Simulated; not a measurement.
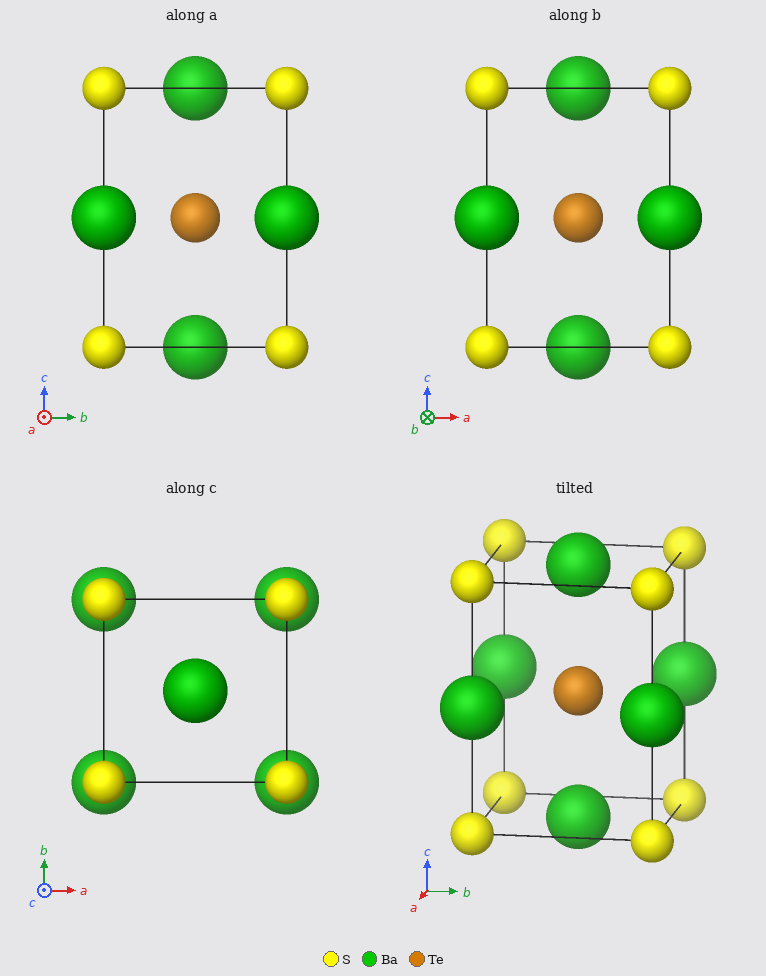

We look at a spheres-only model of the crystal along the a axis, along the b axis, along the c axis and slightly off an axis. The conventional unit cell is outlined; an atom on or near a face, edge or corner is repeated at each equivalent position.

Lattice parameters: a = 4.7927 Å, b = 4.7927 Å, c = 6.7840 Å, α = 90.000°, β = 90.000°, γ = 90.000°.

Q: Transcribe the picture into a CIF with its space group and independent sites.

A:
```cif
data_structure
_symmetry_space_group_name_H-M 'P 4/m m m'
_symmetry_Int_Tables_number 123
_cell_length_a 4.7927
_cell_length_b 4.7927
_cell_length_c 6.7840
_cell_angle_alpha 90.000
_cell_angle_beta 90.000
_cell_angle_gamma 90.000
_cell_volume 155.83
loop_
_atom_site_label
_atom_site_type_symbol
_atom_site_symmetry_multiplicity
_atom_site_Wyckoff_symbol
_atom_site_fract_x
_atom_site_fract_y
_atom_site_fract_z
_atom_site_occupancy
S1 S 1 a 0.0000 0.0000 0.0000 1
Ba1 Ba 1 b 0.0000 0.0000 0.5000 1
Te1 Te 1 d 0.5000 0.5000 0.5000 1
Ba2 Ba 1 c 0.5000 0.5000 0.0000 1
```

The initial geometry was a structure type filled with these elements by a generator (whether the compound takes this form wasn't checked). Earlier steps of the study may have refined or changed the cell and positions. The program was used for an electronic-structure calculation on it.
